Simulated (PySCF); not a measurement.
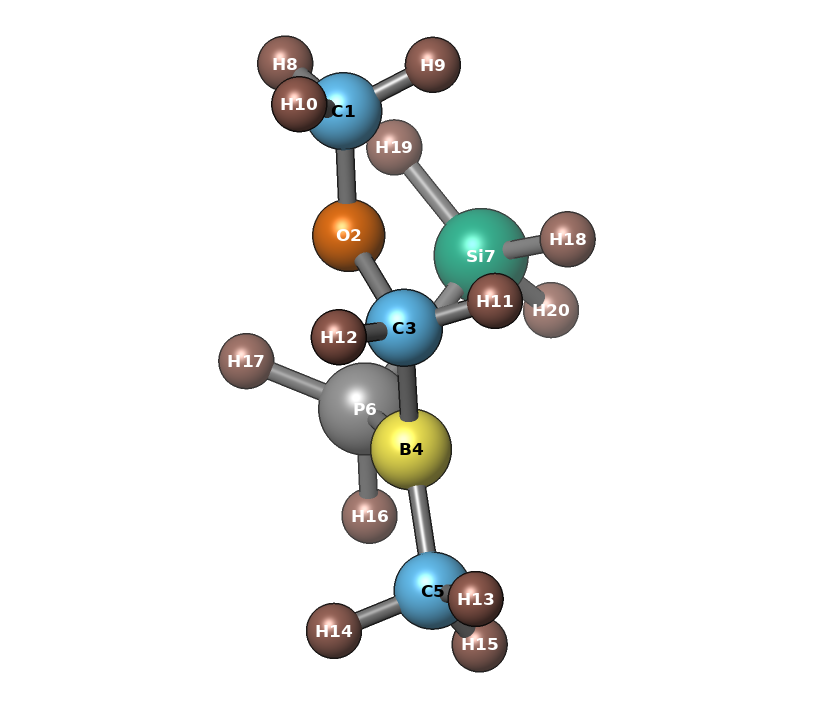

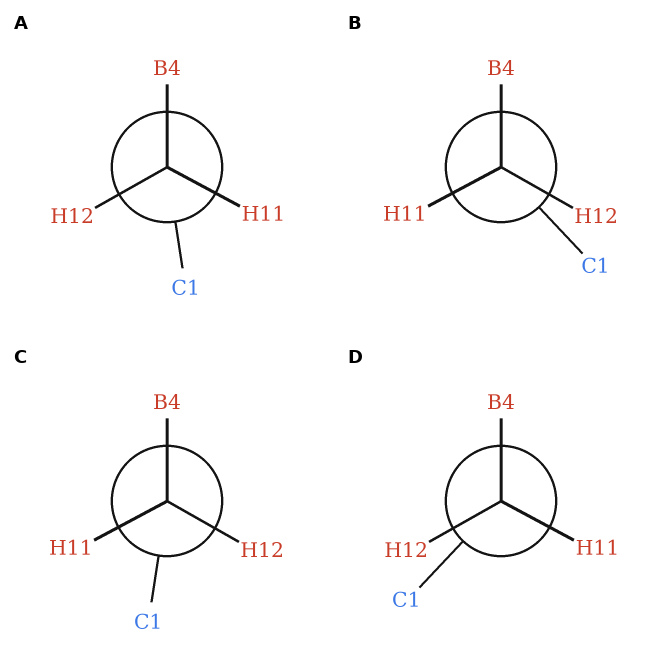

Depth is shown by fading: the farther an atom, the more it takes the colour of the background. Bonds that would overlap in a projection are set slightly apart. State: charge +1, singlet. Geometry: a frame of a GFN2-xTB molecular-dynamics simulation, not a minimum.

Q: Which Newman projection shows the view along C3–O2, with C3 in front?

A: C. The torsion angle B4–C3–O2–C1 is −171°, antiperiplanar (anti).

Timing: the PBE0/pcSseg-1 NMR shielding run behind this (20 atoms in its input) took 93 s of wall time on one thread (processor not recorded).
